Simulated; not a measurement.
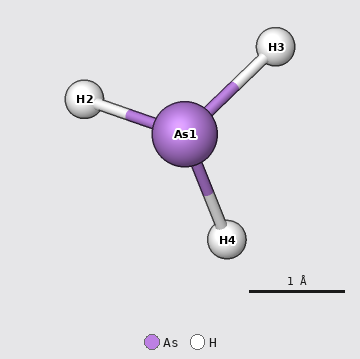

*The input geometry (ball-and-stick view, seen on its broad side; atoms are numbered from 1 in the order of the input).*

Bond lengths as drawn: As–H 1.50 Å.

**AsH3: single-point calculation**

AsH3, computed with PBE/def2-SVPD, RKS, dispersion D3(BJ)-ATM.

The input
```yaml
crystal:
  periodic: [false, false, false]
  atoms:
    - {symbol: As, position_ang: [-1.354560, 1.024140, 1.060310]}
    - {symbol: H, position_ang: [-2.199940, -0.142980, 0.638490]}
    - {symbol: H, position_ang: [-0.755070, 0.172080, 2.141460]}
    - {symbol: H, position_ang: [-2.437240, 1.430530, 2.018820]}
basis:
  gaussian:
    orbitals: def2-SVPD
    ghost_atoms: [{symbol: Li, position_ang: [3.652060, -1.428270, -3.153290]}, {symbol: K, position_ang: [1.548060, -0.486100, -1.362610]}]
hamiltonian:
  xc: {name: PBE}
  dispersion: d3bjatm
```

Run on 1 thread of Intel Xeon @ 2.50GHz (Skylake/Cascade Lake), 189 GiB of memory available, shared host.

Command:
```bash
dft run molecule.yaml --threads 1 --pin off --max-ram 2610MiB --events-out events.jsonl --progress --plain --runs-dir runs
```

Output
```
Functional definition: PBE
  name "PBE"
  parameter kappa = 0.804
  parameter beta = 0.06672455060314922
  exchange = pbe_x(kappa = kappa, mu = beta*pi^2/3)
  correlation = pbe_c(beta = beta)
910 factors; their error is unknown
mean field evaluation 1: about -60872.3949 eV, gradient 1.5e1 eV
mean field evaluation 2: about -60872.6608 eV, gradient 1.2e1 eV
mean field evaluation 4: about -60872.9476 eV, gradient 4.4e-1 eV
mean field evaluation 8: about -60872.9330 eV, gradient 8.2e-4 eV
mean field -60872.93304759 eV, -2237.0390283429 hartree, gradient 4.6e-5 eV, S^2 0.000000; 0 other end points of the search recorded, 0 dependent functions left out
reference -60872.93311843 eV, -2237.0390309463 hartree; 18, 18 occupied and 83, 83 virtual orbitals, 910 factors
Total energy: -60872.97228780 eV, -2237.0404703942 hartree
```

Summary

| quantity | value |
| --- | --- |
| outcome | converged |
| total energy | −2237.040470 hartree |
| SCF energy | −2237.039031 hartree |
| dispersion energy | −0.001439 hartree |
| basis functions | 101 |
| SCF solution under orbital rotations | stable |
| wall time | 5.7 s |
| peak memory | 0.14 GiB |
